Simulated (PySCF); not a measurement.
Ir²⁺: atomic calculation

Ir²⁺, configuration 1s2 2s2 2p6 3s2 3p6 3d10 4s2 4p6 4d10 4f14 5s2 5p6 5d6 6s1, multiplicity 4. Computed at this level: unrestricted PBE0, aug-cc-pVDZ-PP with ECP60, scalar-relativistic core potential (PySCF).

## Input
```python
from pyscf import gto, scf, dft, mp, cc
mol = gto.M(atom="Ir 0 0 0", charge=2, spin=3, symmetry="D2h",
            basis="aug-cc-pVDZ-PP",
            ecp="aug-cc-pVDZ-PP")
mf = dft.UKS(mol, xc="PBE0")
mf.irrep_nelec = {'Ag': (3, 2), 'B1g': (1, 1), 'B2g': (1, 0), 'B3g': (1, 0), 'B1u': (1, 1), 'B2u': (1, 1), 'B3u': (1, 1)}
mf.kernel()
```

The script is an equivalent of what the driver set up; the driver started from orbitals of its own, so the log can be shorter than this script's would be, and it computed the properties (radii, ⟨L²⟩, response) afterwards. It held the occupations shell by shell, which the script's counts by irreducible representation don't always enforce.

Hardware: 1 CPU thread, shared host.

## The program's output (extracts)
```
damping factor = 0
level_shift factor = 0
DIIS = <class 'pyscf.scf.diis.CDIIS'>
diis_start_cycle = 1
diis_space = 10
diis_damp = 0
SCF conv_tol = 1e-09
SCF conv_tol_grad = None
number electrons alpha = 9  beta = 6
XC functionals = PBE0
    C. Adamo and V. Barone.,  J. Chem. Phys. 110, 6158 (1999)
    M. Ernzerhof and G. E. Scuseria.,  J. Chem. Phys. 110, 5029 (1999)
cycle= 1 E= -103.295658786404  delta_E= -0.00766  |g|= 0.0146  |ddm|= 0.193
cycle= 2 E= -103.298908286148  delta_E= -0.00325  |g|= 0.0294  |ddm|= 0.217
cycle= 3 E= -103.295335046827  delta_E= 0.00357  |g|= 0.00422  |ddm|= 0.17
cycle= 4 E= -103.295352575229  delta_E= -1.75e-05  |g|= 0.0029  |ddm|= 0.00602
cycle= 5 E= -103.295326579143  delta_E= 2.6e-05  |g|= 0.00101  |ddm|= 0.0102
cycle= 6 E= -103.29532394273  delta_E= 2.64e-06  |g|= 0.000125  |ddm|= 0.00466
cycle= 7 E= -103.295393751641  delta_E= -6.98e-05  |g|= 0.00354  |ddm|= 0.025
cycle= 8 E= -103.295323963951  delta_E= 6.98e-05  |g|= 6.02e-05  |ddm|= 0.0253
cycle= 9 E= -103.295323948151  delta_E= 1.58e-08  |g|= 2.25e-06  |ddm|= 0.000381
cycle= 10 E= -103.295323948146  delta_E= 4.23e-12  |g|= 9.22e-07  |ddm|= 1.2e-05
converged SCF energy = -103.295323948146  <S^2> = 4.747609  2S+1 = 4.4710665
```

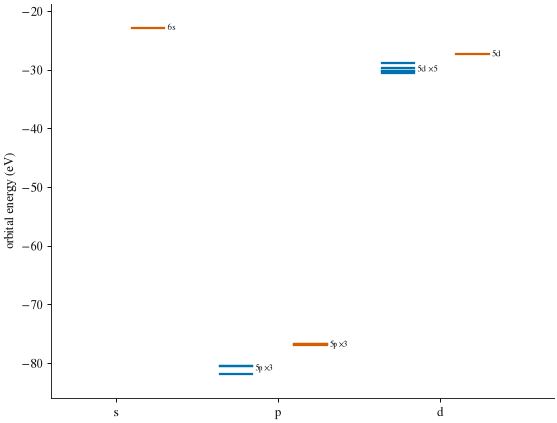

*Orbital energies of the mean field, from the top down to −81.8 eV, by angular momentum, α spin at the left of each column and β at the right; ×n counts the orbitals under one label. Empty levels that the record names by l alone aren't drawn.*

The highest filled orbital is 6s β at −22.8 eV, the lowest empty one d β at −23.8 eV.

## Results in brief

| quantity | value |
| --- | --- |
| outcome | converged |
| total energy (valence electrons, under a core potential) | −103.295324 hartree |
| ⟨S²⟩ | 4.748 |
| ⟨L²⟩ | 6.03 |
| SCF iterations | 10 |
| CPU time | 2.3 s (integrals apart) |

## Remarks

The driver held the occupations shell by shell, and empty d levels lie below the filled 6s. The script shown fixes the counts by irreducible representation only, so by itself it can fall to another configuration. This is not the ground configuration of the species. ⟨S²⟩ is 4.75 where a pure state of this multiplicity has 3.75, so the determinant is spin-contaminated.
